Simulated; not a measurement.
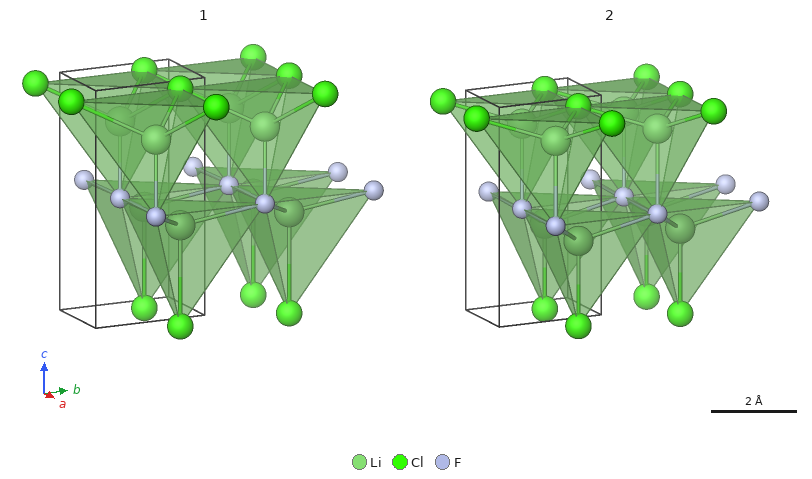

Two geometries of solid Li2ClF (a generated structure, set up in P3m1) (coarse preliminary run), drawn at one scale. One is the start of a relaxation, the other its converged end. A polyhedral model of the cell of the calculation, repeated 2 × 2 × 1 with one cell outlined, seen slightly off an axis.

Level of theory: DFT PBE, scalar-relativistic, plane waves, PAW. Settings: plane-wave cutoff 420 eV; k-point mesh 9 × 9 × 4; occupations gaussian; smearing width 0.1 eV; no spin polarisation; cell and atoms relaxed; force threshold 0.05 eV/Å; at most 80 steps.

**Which of the two is the end point?**

Structure 1 is the relaxed one. The largest move relative to the cell is that of a Li atom, 0.31 Å along −c. Largest moves by element: Li 0.31 Å, F 0.05 Å, Cl 0.02 Å. The volume changes by +23.8 %, with a = b 3.326 → 3.559 Å (+7.0 %), c 5.224 → 5.651 Å (+8.2 %). Among the contacts that change: Cl–Li 2.023 → 2.402 Å, Cl–Li 2.009 → 2.270 Å, F–Li 2.023 → 1.830 Å, F–Li 2.009 → 2.105 Å. Among the angles between lasting bonds that change: Li–Cl–Li 111.8° → 103.3°, Cl–Li–Cl 111.8° → 103.3°, Li–Cl–Li 107.0° → 115.1°. The space group stays P3m1 (No. 156). After 6 accepted moves (8 points after the start) the energy has fallen by 227 meV per atom. Largest force component: 2 eV/Å at the start, 0.017 eV/Å at the end. The pressure goes from 14.65 to 0.09 GPa. The SCF was repeated twice at an unchanged geometry on a basis and grid sized afresh for the cell, which shifted the energy by 11.1 meV per atom at most. The run took about 29 core-seconds on a shared host.
